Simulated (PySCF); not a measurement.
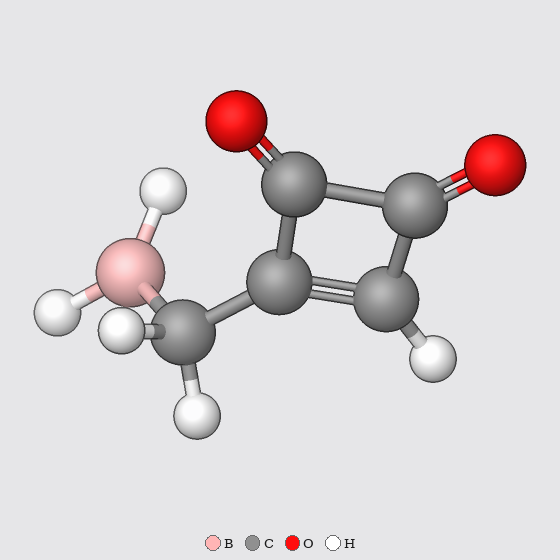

Computed geometry: GFN2-xTB optimisation. No frequency run is at hand to confirm it as a minimum. Method: CAM-B3LYP/def2-SVPD, gas phase (PySCF 2.14.0). Excitations: vertical, linear response.

Computed properties:

The species is C5H5BO2 (`BCc1cc(=O)c1=O`).
- dipole moment: 5.86 D
- HOMO energy (Kohn–Sham orbital): −8.65 eV
- LUMO energy (Kohn–Sham orbital): −1.18 eV
- HOMO–LUMO gap: 7.47 eV
- mean static polarisability: 76.2 bohr³
- lowest vertical singlet excitation: 3.53 eV
- its oscillator strength: 0.000
- brightest of the 8 lowest singlets: 6.11 eV
- its oscillator strength: 0.17

The geometry is semi-empirical. Around B such bond lengths and angles can be off by a tenth of an ångström or more and by several degrees, and values that hang on the shape move with them.

The TDDFT CAM-B3LYP/def2-SVPD run behind this (13 atoms in its input) took 47 s on one thread of Arm Neoverse V1, with a peak memory of 0.92 GiB. The host was shared, so the time is rough.
